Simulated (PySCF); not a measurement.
**C2H10AsOSi2: EPR calculation**

- system: C2H10AsOSi2, multiplicity 2
- method: UKS B3LYP, def2-TZVP-core on As, pcH-1 on C H O Si, non-relativistic, mean-field spin-orbit, GIAO (PySCF 2.14.0)

It belongs to a series of runs on one base structure; here: H removed from sp3 C.

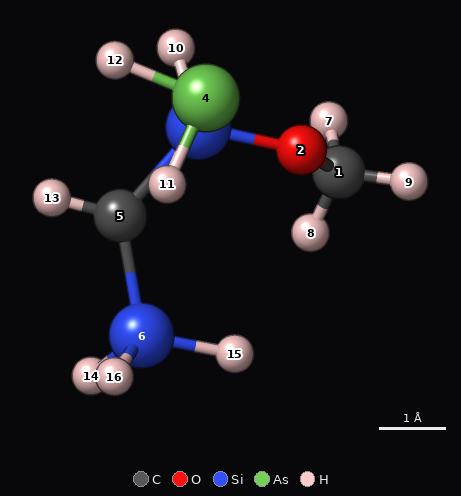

Fig. 1: The input geometry (ball-and-stick view, seen at a tilt; atoms are numbered from 1 in the order of the input). Bond lengths as drawn: As–H 1.50 to 1.51 Å, As–Si 2.34 Å, C–H 1.08 to 1.09 Å, C–O 1.39 Å, C–Si 1.84 to 1.86 Å, H–Si 1.47 to 1.48 Å and O–Si 1.63 Å.

### Input
```
{"job": {"kind": "epr", "basis": "pcH-1"}, "charge": 0, "multiplicity": 2}
C      2.166748    -1.120181     0.074879
O      1.578135     0.070977     0.491717
Si     0.532583     0.957768    -0.390485
As     0.212384     2.675583     1.166359
C     -1.060022     0.140020    -0.828651
Si    -1.900084    -1.264123     0.059128
H      2.731215    -0.969099    -0.848148
H      1.404161    -1.879922    -0.106296
H      2.842553    -1.462093     0.858945
H      1.217455     1.441991    -1.607901
H     -1.127248     2.162591     1.605981
H     -0.488958     3.517522     0.134301
H     -1.703179     0.707050    -1.492404
H     -2.527850    -2.140618    -0.939698
H     -0.932292    -2.042260     0.839895
H     -2.953198    -0.786262     0.970967
```

The first line tells a small driver script what to run in PySCF; the rest is the geometry in Å.

Hardware: 1 CPU thread, shared host.

Command:
```bash
OMP_NUM_THREADS=1 python <driver script> task.json out
```

### The program's output
```
UKS, coarse grid
  cycle   1  E = -2972.25015356  |g| = 1.45e+00
  cycle   2  E = -2972.02637049  |g| = 1.10e+00
  cycle   3  E = -2972.26879759  |g| = 6.13e-01
  cycle   4  E = -2972.39240051  |g| = 9.20e-02
  cycle   5  E = -2972.39357540  |g| = 3.38e-02
  cycle   6  E = -2972.39387856  |g| = 1.05e-02
  cycle   7  E = -2972.39394835  |g| = 2.84e-03
  cycle   8  E = -2972.39395211  |g| = 1.01e-03
  cycle   9  E = -2972.39395539  |g| = 3.80e-04
UKS, final grid
  cycle   1  E = -2972.39396791  |g| = 3.83e-04
  cycle   2  E = -2972.39396787  |g| = 5.36e-04
  cycle   3  E = -2972.39396799  |g| = 7.40e-05
  cycle   4  E = -2972.39396799  |g| = 2.84e-05
E = -2972.39396799 Eh   <S^2> = 0.7546 (exact 0.7500)
g shifts (ppm)      1          2          3
  rmc          -129       -129       -129
  gc             34         19         15
  oz_so       -6662       -412        275
  total       -6756       -522        162
hyperfine (MHz)  atom isotope    a_iso     a_fc   dipolar eigenvalues
    0   13C      -0.78      -0.78     -0.48     -0.08      0.56
    1   17O      -1.03      -1.04     -0.67      0.15      0.52
    2  29Si      52.99      53.12     -3.50     -1.11      4.61
    3  75As     -44.74     -40.53    -42.29    -39.81     82.11
    4   13C      77.02      77.24    -68.44    -67.79    136.23
    5  29Si      40.15      40.21     -2.06      0.45      1.61
    6    1H      -0.07      -0.07     -1.12     -1.05      2.17
    7    1H       0.87       0.87     -2.02     -1.82      3.84
    8    1H      -0.01      -0.01     -0.77     -0.67      1.44
    9    1H      32.46      32.47     -2.98     -1.92      4.90
   10    1H       6.35       6.33     -3.80     -0.14      3.94
   11    1H      -2.21      -2.26     -2.93     -0.24      3.17
   12    1H     -49.00     -49.00    -32.62     -1.16     33.78
   13    1H      46.43      46.43     -3.20     -1.97      5.16
   14    1H      -0.50      -0.50     -2.84     -2.41      5.25
   15    1H      78.46      78.46     -3.06     -1.38      4.44
```

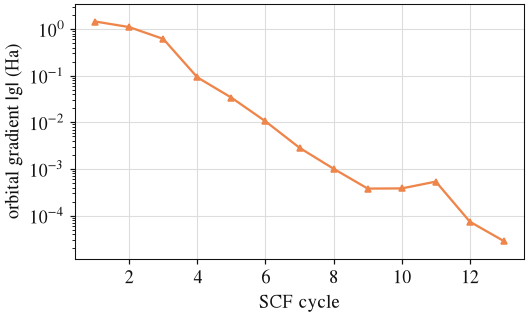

Fig. 2: Convergence of the self-consistent field: orbital gradient |g| against the SCF cycle. All cycles printed in the log are drawn one after another.

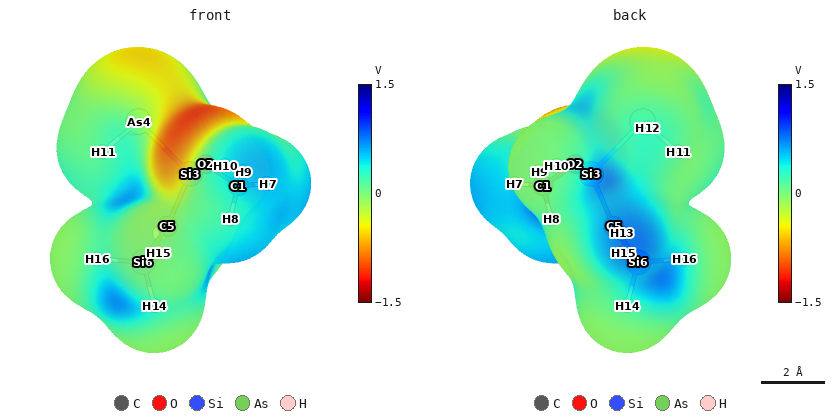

Fig. 3: The molecular electrostatic potential painted on the density surface at 0.001 e/bohr³, seen at a tilt and from behind; red is negative and blue positive.

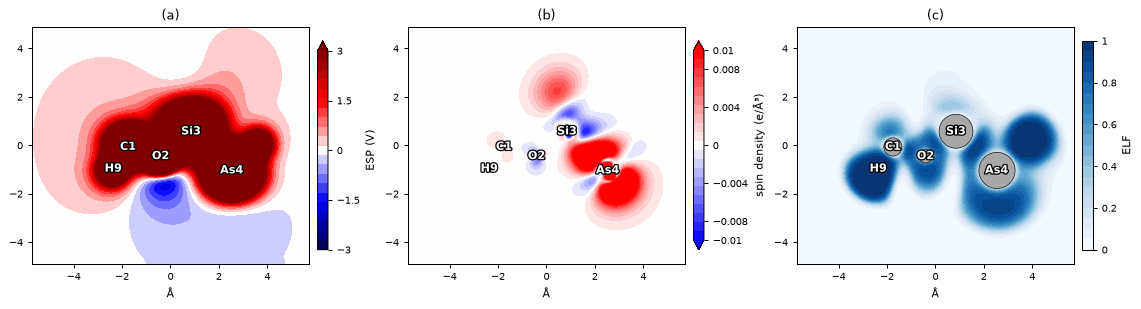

Fig. 4: (a) molecular electrostatic potential; (b) spin density; (c) ELF on the plane of atoms O2, Si3 and As4. Grey discs, where drawn, cover atomic cores. Atoms in the plane: C, O, Si, As and H. C–O (1.39 Å): the ELF peaks at about 0.90 between the atoms (a polar covalent bond). Si–O (1.63 Å): the ELF peaks at about 0.85 between the atoms (a polar covalent bond). The unpaired spin (1 electron) lies mostly on C5 (about 0.6), As4 (about 0.1) and Si6 (about 0.1), in electrons by Hirshfeld's partition.

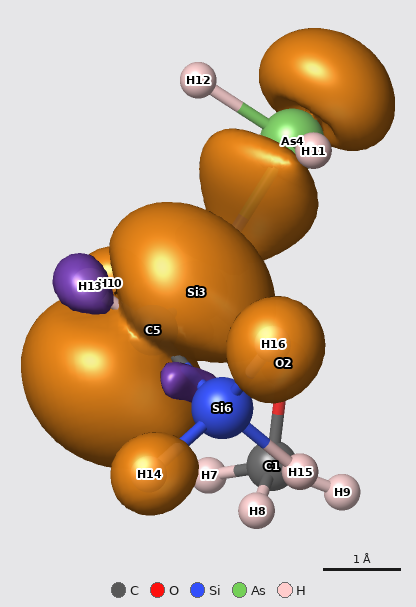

Fig. 5: Isosurfaces of the spin density at +0.008 (orange) and −0.008 e/Å³ (purple), seen at an oblique angle. The unpaired spin (1 electron) lies mostly on C5 (about 0.6), As4 (about 0.1) and Si6 (about 0.1), in electrons by Hirshfeld's partition.

### Key numbers

| quantity | value |
| --- | --- |
| outcome | converged |
| total energy | −2972.393968 hartree |
| ⟨S²⟩ | 0.755 |
| isotropic g | 1.9999 |
| wall time | 3.7 min |
| peak memory | 1.4 GiB |

Hardware: one thread of Arm Neoverse V1. The machine was shared with other jobs.
